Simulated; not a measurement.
## Current across vacuum gaps: Rh(100) / 4.0 Å vacuum / Rh(100) and others

Aim: how fast does the conductance fall with the vacuum gap, starting from Rh(100) / 4.0 Å vacuum / Rh(100)?

Method: plane-wave DFT, PBE, PAW files; density and current solved under bias between two reservoirs (Landauer), atoms on ideal sites; PAW set soft_1.

## 1. The structure

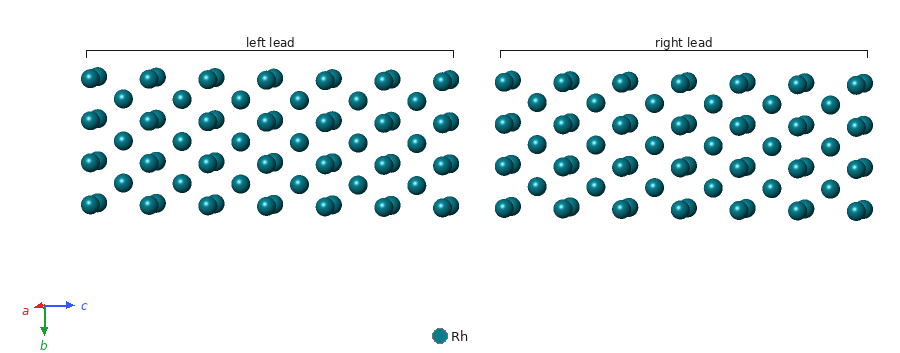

Start, viewed from the side, with the c axis across the page; rhodium blue. 1×3×1 cells are drawn. Some periodic images of atoms are drawn too.

The cell holds 26 atoms: 26 Rh. Cell: a = 2.689 Å, b = 2.689 Å, c = 63.637 Å, α = 90.0°, β = 90.0°, γ = 90.0°. It derives from Rh. Regions: left lead, 13 atoms (13 Rh); right lead, 13 atoms (13 Rh). Vacuum lies along c.

## 2. Gap of 4.0 Å

The density is solved on a 7×7 mesh with one point along the slab's normal, since vacuum closes the cell; the transmission takes a finer 16×16 mesh, because tunnelling weighs small parts of the zone. The current is taken at 300 K, and the energy step of 0.036 eV resolves that Fermi function; the density is filled with the wider smearing of 0.1 eV, which the coarser mesh needs. The outer part of each lead acts as a reservoir.

File input.yaml:

```yaml
crystal:
  lattice:
    - [2.6891977995, 0.0, 0.0]
    - [0.0, 2.6891977995, 0.0]
    - [0.0, 0.0, 63.6372]
  atoms:
    - { symbol: Rh, position: [0.0, 0.0, 0.1099985543] }
    - { symbol: Rh, position: [0.5, 0.5, 0.1398796616] }
    - { symbol: Rh, position: [0.0, 0.0, 0.1697607689] }
    - { symbol: Rh, position: [0.5, 0.5, 0.1996418761] }
    - { symbol: Rh, position: [0.0, 0.0, 0.2295229834] }
    - { symbol: Rh, position: [0.5, 0.5, 0.2594040907] }
    - { symbol: Rh, position: [0.0, 0.0, 0.289285198] }
    - { symbol: Rh, position: [0.5, 0.5, 0.3191663052] }
    - { symbol: Rh, position: [0.0, 0.0, 0.3490474125] }
    - { symbol: Rh, position: [0.5, 0.5, 0.3789285198] }
    - { symbol: Rh, position: [0.0, 0.0, 0.4088096271] }
    - { symbol: Rh, position: [0.5, 0.5, 0.4386907344] }
    - { symbol: Rh, position: [0.0, 0.0, 0.4685718416] }
    - { symbol: Rh, position: [0.0, 0.0, 0.5314281584] }
    - { symbol: Rh, position: [0.5, 0.5, 0.5613092656] }
    - { symbol: Rh, position: [0.0, 0.0, 0.5911903729] }
    - { symbol: Rh, position: [0.5, 0.5, 0.6210714802] }
    - { symbol: Rh, position: [0.0, 0.0, 0.6509525875] }
    - { symbol: Rh, position: [0.5, 0.5, 0.6808336948] }
    - { symbol: Rh, position: [0.0, 0.0, 0.710714802] }
    - { symbol: Rh, position: [0.5, 0.5, 0.7405959093] }
    - { symbol: Rh, position: [0.0, 0.0, 0.7704770166] }
    - { symbol: Rh, position: [0.5, 0.5, 0.8003581239] }
    - { symbol: Rh, position: [0.0, 0.0, 0.8302392311] }
    - { symbol: Rh, position: [0.5, 0.5, 0.8601203384] }
    - { symbol: Rh, position: [0.0, 0.0, 0.8900014457] }
kpoints:
  mp_grid: { grid: [7, 7, 1] }
hamiltonian:
  xc: pbe
  pseudopotentials: { kind: paw, paw: { folder: soft_1 } }
scf:
  occupations: { method: fermi_dirac, width: 0.1 }
  max_iter: 80
output:
  current_voltage:
    leads: [[5, 7], [18, 20]]
    bias: [0.4, 0.8]
    kmesh: [16, 16]
    de: 0.036
    electrode_ends: [12, 13]
  write_potential: true
  write_density: true
  volumetric_format: npy
  elf: true
```

Launch:

```console
> dft run input.yaml --threads 4 --pin off --max-ram 15360MiB --backend cpu --events-out ev --progress --plain --runs-dir out
```

Numbers of over 12 decimals in the logs are rounded to 6 here.

The log of the run:

```text
Engine: dft, aarch64-unknown-linux-gnu
Pseudopotentials: kind: paw
Pseudopotential: Rh, paw, valence charge 17, recommended cutoff 420 eV (normal), soft_1/Rh.paw
Functional definition: PBE
  parameter kappa = 0.804
  parameter beta = 0.066725
  exchange = pbe_x(kappa = kappa, mu = beta*pi^2/3)
  correlation = pbe_c(beta = beta)
Crystal: 26 atoms, lattice volume = 460.211 Å³
Basis set: ecut = 420 eV, 9129 PW (Γ)
Bands: 266, of which v1, the nominal top of the filled ones, is band 221 counted from 1 (220 counted from 0)
Symmetry: 16 space group operations
Space group: P4/mmm (ITA 123), of the structure as read, at distance tolerance 7.7e-5 Å
k-points: 10 of 49
Non-local potential: Rh, projectors of the file, l = 0: 3, l = 1: 2, l = 2: 2, l = 3: 1
PAW form: soft (Blöchl's): semilocal exchange-correlation on the pseudo side does not see the compensation charge
PAW one-centre angular grid: Rh, 590 points (default); XC on 64 Gauss nodes
Initial density: superposition of atomic densities (neutral atoms: chi_scale 0, normalization atom)
Initial wavefunctions: pseudopotential atomic-orbital guess
Functional: x = pbe(κ = 0.804, μ = 0.219515), c = pbe(β = 0.066725)
SCF iter   1: F=—  HF=-166485.127205 eV  |F-HF|=—  |Δ(HF+E_count)|=         —  Δρ=9.43e-2  dr2=4.19e1  ethr=3.10e-3  ⟨swp⟩=6.2  Hψ=9067  notcnv=0  defer=63
preconditioner: auto → LDOS  [metal: Δε(μ)=0.017 eV  Ē_g=6.156 eV  σ=0.100 eV  W_gap=0.04  n_scr=162 (ndim 8)  ℏωp=26.5 eV  f_vac=0.194  D(μ)=27.13/eV (n_scr^D=254)  β→1.0]
SCF iter   2: F=—  HF=-166494.926336 eV  |F-HF|=—  |Δ(HF+E_count)|=    9.80e0  Δρ=1.26e-1  dr2=6.93e1  ethr=3.10e-3  ⟨swp⟩=3.2  Hψ=7075  notcnv=0  defer=98
SCF iter   3: F=—  HF=-166474.203414 eV  |F-HF|=—  |Δ(HF+E_count)|=    2.07e1  Δρ=2.79e-2  dr2=3.00e0  ethr=3.10e-3  ⟨swp⟩=2.0  Hψ=5391  notcnv=0  defer=136
SCF iter   4: F=—  HF=-166473.210185 eV  |F-HF|=—  |Δ(HF+E_count)|=   9.93e-1  Δρ=2.27e-3  dr2=8.36e-2  ethr=6.78e-4  ⟨swp⟩=3.6  Hψ=6429  notcnv=0  defer=131
SCF iter   5: F=—  HF=-166473.203382 eV  |F-HF|=—  |Δ(HF+E_count)|=   6.80e-3  Δρ=8.09e-4  dr2=1.27e-2  ethr=1.89e-5  ⟨swp⟩=2.1  Hψ=3747  notcnv=0  defer=131
SCF iter   6: F=—  HF=-166473.204143 eV  |F-HF|=—  |Δ(HF+E_count)|=   7.61e-4  Δρ=6.95e-4  dr2=4.04e-3  ethr=2.87e-6  ⟨swp⟩=2.7  Hψ=4691  notcnv=0  defer=131
SCF iter   7: F=—  HF=-166473.203211 eV  |F-HF|=—  |Δ(HF+E_count)|=   9.32e-4  Δρ=1.32e-4  dr2=2.26e-4  ethr=9.15e-7  ⟨swp⟩=2.7  Hψ=4025  notcnv=0  defer=131
SCF iter   8: F=—  HF=-166473.203190 eV  |F-HF|=—  |Δ(HF+E_count)|=   2.08e-5  Δρ=5.11e-5  dr2=3.80e-5  ethr=5.10e-8  ⟨swp⟩=2.2  Hψ=3850  notcnv=0  defer=131
SCF iter   9: F=—  HF=-166473.204494 eV  |F-HF|=—  |Δ(HF+E_count)|=   1.30e-3  Δρ=1.52e-5  dr2=2.35e-6  ethr=8.61e-9  ⟨swp⟩=2.3  Hψ=4333  notcnv=0  defer=131
SCF iter  10: F=—  HF=-166473.204494 eV  |F-HF|=—  |Δ(HF+E_count)|=   8.67e-8  Δρ=6.17e-6  dr2=5.91e-7  ethr=5.31e-10  ⟨swp⟩=2.9  Hψ=4775  notcnv=0  defer=131
SCF iter  11: F=-166473.204494 eV  HF=-166473.204494 eV  |F-HF|=7.16e-9  |Δ(HF+E_count)|=   3.61e-8  Δρ=1.48e-6  dr2=2.60e-8  ethr=2.26e-11  ⟨swp⟩=10.5  Hψ=10512  notcnv=0
SCF 1 converged in 11 iterations: F = -166473.204494 eV  dr2 = 2.60e-8
  greatest PAW one-centre occupation: 1.000 electrons in one spin orbital (limit 2), on the Rh atom at site 14 (counted from 0), in its partial waves of l = 0
bias +0 V, iteration  1: dr2 3.78e-2 eV, mean Fermi level 16.2752 eV
bias +0 V, iteration  2: dr2 4.31e-3 eV, mean Fermi level 16.2781 eV
bias +0 V, iteration  3: dr2 1.92e-4 eV, mean Fermi level 16.2759 eV
bias +0 V, iteration  4: dr2 5.58e-6 eV, mean Fermi level 16.2774 eV
bias +0 V, iteration  5: dr2 1.57e-6 eV, mean Fermi level 16.2782 eV
bias +0 V, iteration  6: dr2 1.85e-7 eV, mean Fermi level 16.2784 eV
bias +0 V, iteration  7: dr2 2.31e-8 eV, mean Fermi level 16.2785 eV
bias +0.4 V, iteration  1: dr2 7.29e2 eV, mean Fermi level 16.2677 eV
bias +0.4 V, iteration  2: dr2 6.48e1 eV, mean Fermi level 16.2857 eV
bias +0.4 V, iteration  3: dr2 2.03e0 eV, mean Fermi level 16.2816 eV
bias +0.4 V, iteration  4: dr2 5.57e-2 eV, mean Fermi level 16.2837 eV
bias +0.4 V, iteration  5: dr2 2.31e-3 eV, mean Fermi level 16.2838 eV
bias +0.4 V, iteration  6: dr2 1.82e-4 eV, mean Fermi level 16.2837 eV
bias +0.4 V, iteration  7: dr2 1.23e-4 eV, mean Fermi level 16.2832 eV
bias +0.4 V, iteration  8: dr2 8.28e-6 eV, mean Fermi level 16.2834 eV
bias +0.4 V, iteration  9: dr2 2.15e-6 eV, mean Fermi level 16.2834 eV
bias +0.4 V, iteration 10: dr2 4.58e-7 eV, mean Fermi level 16.2834 eV
bias +0.4 V, iteration 11: dr2 4.53e-8 eV, mean Fermi level 16.2834 eV
bias +0.8 V, iteration  1: dr2 6.61e-1 eV, mean Fermi level 16.2899 eV
bias +0.8 V, iteration  2: dr2 1.57e-1 eV, mean Fermi level 16.2915 eV
bias +0.8 V, iteration  3: dr2 8.46e-3 eV, mean Fermi level 16.2914 eV
bias +0.8 V, iteration  4: dr2 8.21e-4 eV, mean Fermi level 16.2913 eV
bias +0.8 V, iteration  5: dr2 2.04e-4 eV, mean Fermi level 16.2905 eV
bias +0.8 V, iteration  6: dr2 4.17e-5 eV, mean Fermi level 16.2908 eV
bias +0.8 V, iteration  7: dr2 3.95e-6 eV, mean Fermi level 16.2908 eV
bias +0.8 V, iteration  8: dr2 1.19e-6 eV, mean Fermi level 16.2908 eV
bias +0.8 V, iteration  9: dr2 2.79e-7 eV, mean Fermi level 16.2908 eV
bias +0.8 V, iteration 10: dr2 2.40e-8 eV, mean Fermi level 16.2908 eV
transmission: 189 of 1890 steps passed
transmission: 378 of 1890 steps passed
[...]
transmission: 1935 of 1935 steps passed
WARN: The output density's exchange-correlation potential varies sharply where the density is thin. Do not read a vacuum level from v_tot or v_xc, or from such a field of the output density. On a cell that repeats whose density bears no net charge and no dipole along the vacuum's axis use v_es (v_loc + v_h of the components); under efield.dipole_correction with no amplitude use v_es + v_field, which holds any externa [...]
SCF converged after 11 iterations
Free energy (F): -166473.204494 eV
Harris-Foulkes:  -166473.204494 eV  (|F-HF|=7.16e-9)
Internal energy: -166472.111431 eV  (E = F + TS)
E sigma→0 (E₀):  -166472.657963 eV
Entropy (-TS):   -1.093064 eV (-42.041 meV/atom)
Fermi energy:    16.274177 eV
--- Per-component energies (eV) ---
  E_band       = -4868.380407
  E_kinetic    = 13964.478548
  E_local      = -845136.952372  (includes V_loc(G=0)·N_el)
  E_nonlocal   = 7759.195632
  E_hartree    = 416319.029366
  E_xc         = -5242.021542
  E_vxc        = -6577.529278  (∫ρ·V_xc dr)
  E_paw        = -93688.328090  (= ΣΔE_a)
  E_vpaw       = -7515.495687  (= ΣTr[D̂ρ^β])
  E_aug_tail   = 0.002069  (compensation charges beyond the density's cutoff)
  E_ewald      = 339552.484957
  E_smearing   = -1.093064  (= −TS)
  E_closure    = 0.000000  (closes the sum)
  Σ components = -166473.204494   (vs F -166473.204494, Δ=0.00e0)
--- Band table (eV; the first three rows and the last of 10) ---
  k-point 0: bands = [... 217 lower, 15.9403, 15.9634, 15.9634, 15.9680, 15.9680, 16.1281, 16.1281, 16.2409, ... 41 higher]
  k-point 1: bands = [... 217 lower, 15.5798, 15.6005, 15.6193, 15.6196, 15.7091, 15.7641, 15.8877, 15.8895, ... 41 higher]
  k-point 2: bands = [... 217 lower, 15.7771, 15.7954, 15.8252, 15.8273, 15.8277, 15.8961, 15.9310, 15.9855, ... 41 higher]
  k-point 9: bands = [... 217 lower, 16.9376, 16.9401, 16.9401, 16.9436, 16.9436, 16.9481, 16.9481, 16.9665, ... 41 higher]
--- Current–voltage curve ---
  leads      : [5, 7] from 7.00 to 29.82 and [18, 20] from 33.82 to 56.64 Å, reservoirs outside 21.52 and 42.12
  electrodes : end at 29.82 and 33.82 Å
  density    : 278 bands, filled at a thermal energy of 1.000e-1 eV; current at 300 K
  bias (V)   current (A)   every other point   every other energy   edges, levels   drop (V)   electrons moved   misfit (meV)   iterations
        +0      0.0000e0            0.0000e0             0.0000e0        0.0000e0     +0.000            0.00e0           17.4   7
      +0.4     1.4013e-5           1.4190e-5            1.3997e-5       1.1520e-7     +0.325           4.63e-3           31.9   11
      +0.8     2.3092e-5           2.2290e-5            2.3153e-5       2.3801e-8     +0.660           8.86e-3           50.7   10
  At 0 V the conductance is 4.1097e-5 S, 5.6829e14 S/m².
```

It took 15 min on 4 threads of Arm Neoverse V1, shared host; peak memory 4.1 GiB.

The column dr2 measures how far the density is from self-consistency, as an energy; F and HF (Harris–Foulkes) agree once it is small.

Numbers from this step:

- free energy: -166473.2045 eV
- energy at zero smearing: -166472.6580 eV
- Fermi energy: 16.27 eV
- conductance at 0 V: 5.68e14 S/m²
- conductance at 0 V per cell: 0.5304 G₀
- current at 0.4 V: 1.40e-5 A
- voltage drop at 0.4 V: 0.3246 V
- current at 0.8 V: 2.31e-5 A
- voltage drop at 0.8 V: 0.6597 V
- cell area: 7.232 Å²
- I/V at the lowest positive bias, per cell: 0.4522 G₀

Cell area 7.232 Å². The current through one cell, I by bias:

| bias (V) | current through one cell, I (μA) |
| --- | --- |
| 0.000 | 0 |
| 0.400 | 14.0 |
| 0.800 | 23.1 |

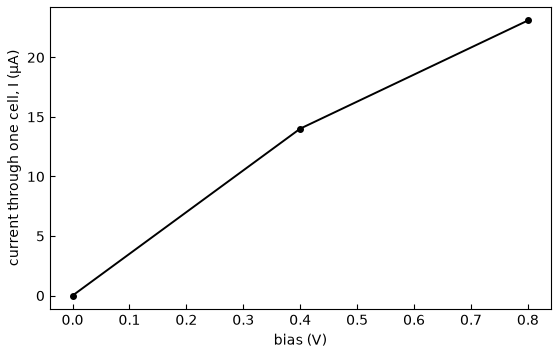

Current through one cell, I against bias.

Curves for up to five of the biases; the window between the two Fermi levels is ±V/2. The transmission per spin, zone mean by energy, zero at the mean Fermi level; read off at these points:

| energy (eV) | 0 V | 0.4 V | 0.8 V |
| --- | --- | --- | --- |
| -0.60 | - | - | 0.306 |
| -0.50 | - | - | 0.331 |
| -0.40 | - | 0.326 | 0.384 |
| -0.30 | - | 0.424 | 0.356 |
| -0.22 | 0.552 | 0.445 | 0.392 |
| -0.20 | 0.550 | 0.438 | 0.395 |
| -0.10 | 0.529 | 0.467 | 0.414 |
| -0.04 | 0.543 | 0.477 | 0.425 |
| 0.00 | 0.528 | 0.443 | 0.393 |
| 0.04 | 0.535 | 0.479 | 0.381 |
| 0.07 | 0.542 | 0.454 | 0.378 |
| 0.10 | 0.536 | 0.451 | 0.357 |
| 0.18 | 0.514 | 0.443 | 0.385 |
| 0.20 | 0.520 | 0.432 | 0.364 |
| 0.22 | 0.525 | 0.425 | 0.348 |
| 0.30 | - | 0.418 | 0.339 |
| 0.40 | - | 0.382 | 0.336 |
| 0.50 | - | - | 0.311 |
| 0.60 | - | - | 0.318 |

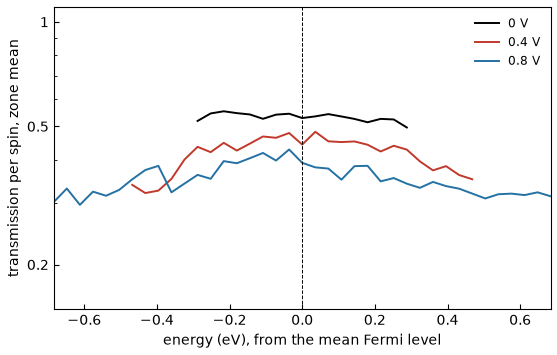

Transmission per spin, zone mean against energy.

Table of open channels of the leads at 0 V, zone mean by energy, zero at the Fermi level:

| energy (eV) | channels left | channels right |
| --- | --- | --- |
| -0.288 | 1.89 | 1.89 |
| -0.252 | 1.92 | 1.92 |
| -0.216 | 1.98 | 1.98 |
| -0.180 | 2.05 | 2.05 |
| -0.144 | 2.11 | 2.11 |
| -0.108 | 2.23 | 2.23 |
| -0.072 | 2.30 | 2.30 |
| -0.036 | 2.30 | 2.30 |
| 0.000 | 2.33 | 2.33 |
| 0.036 | 2.27 | 2.27 |
| 0.072 | 2.23 | 2.23 |
| 0.108 | 2.28 | 2.28 |
| 0.144 | 2.28 | 2.28 |
| 0.180 | 2.20 | 2.20 |
| 0.216 | 2.36 | 2.36 |
| 0.252 | 2.42 | 2.42 |
| 0.288 | 2.42 | 2.42 |

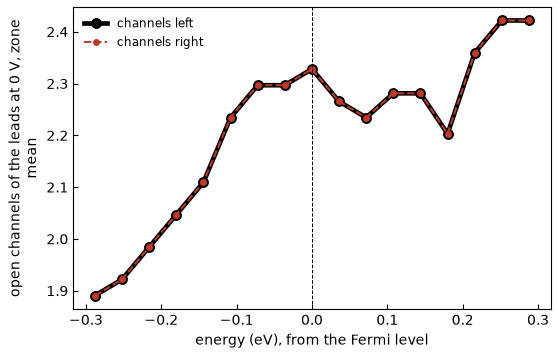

Open channels of the leads at 0 V, zone mean, plotted against energy.

Table of Hartree potential energy less that at 0 V, planar mean by z:

| z (Å) | 0.4 V (eV) | 0.8 V (eV) |
| --- | --- | --- |
| 0 | 0.00383 | 0.0140 |
| 5 | 0.184 | 0.375 |
| 10 | 0.201 | 0.408 |
| 15 | 0.191 | 0.388 |
| 20 | 0.171 | 0.346 |
| 25 | 0.145 | 0.298 |
| 30 | 0.136 | 0.267 |
| 35 | -0.151 | -0.312 |
| 40 | -0.162 | -0.330 |
| 45 | -0.169 | -0.343 |
| 50 | -0.181 | -0.364 |
| 55 | -0.194 | -0.387 |
| 60 | -0.130 | -0.254 |

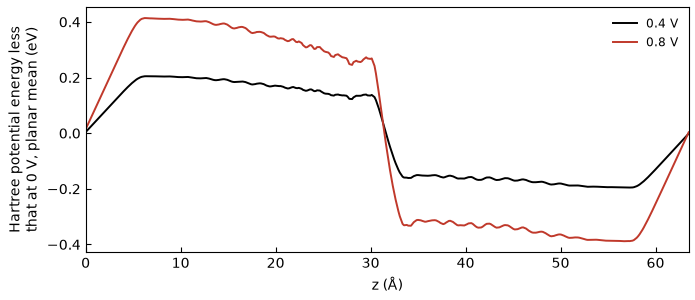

Hartree potential energy less that at 0 V, planar mean against z.

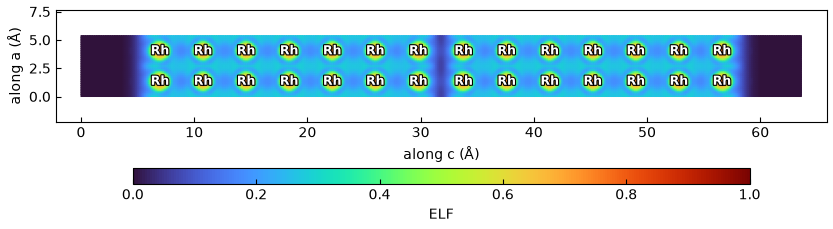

ELF in the ca plane at fractional y = 0.000, with atoms of Rh within 0.2 Å of it. It is the smooth field of the valence electrons, not physical close to the nuclei. The map starts off the cell's origin, so that atoms lie inside it.

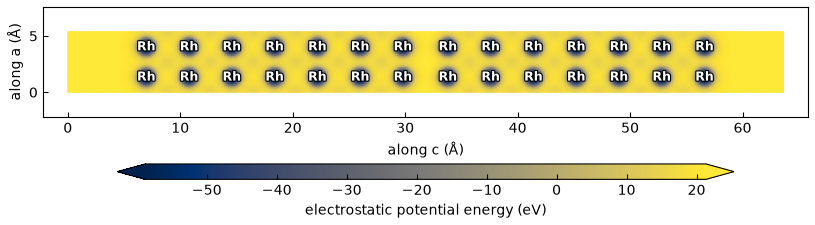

Electrostatic potential energy in the ca plane at fractional y = 0.000, with atoms of Rh within 0.2 Å of it. With pseudopotentials it is smooth inside the atoms' cores, unlike the true potential. The map starts off the cell's origin, so that atoms lie inside it.

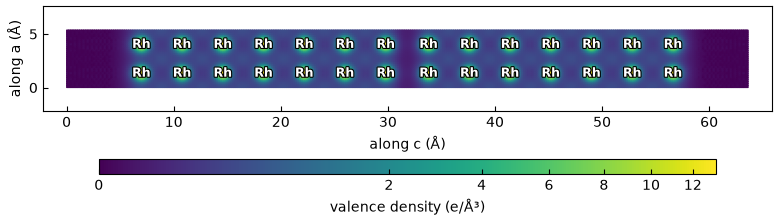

Valence density in the ca plane at fractional y = 0.000, with atoms of Rh within 0.2 Å of it. It is the smooth field of the valence electrons, not physical close to the nuclei. The map starts off the cell's origin, so that atoms lie inside it. The colour scale is stretched toward low values.

I/V at 0.4 V is 0.4522 G0 per cell.

By hand: at 0.8 V the transmission averages 0.371 per spin between −V/2 and V/2, so I ≈ G0 T V = 7.748×10⁻⁵ S × 0.371 × 0.8 V = 2.3e-5 A, against 2.3e-5 A from the program's sum.

(Continued in part 2 of 2.)

[Logs are printed without paths, hosts, clocks, repeated set-up lines and the standing remarks that a program may print on its own settings, such as how far it seeks lower states.]

[Hosts, paths, dates, database ids (printed as entryN), source tags and the programs' standing remarks are cut or masked in the printed files.]
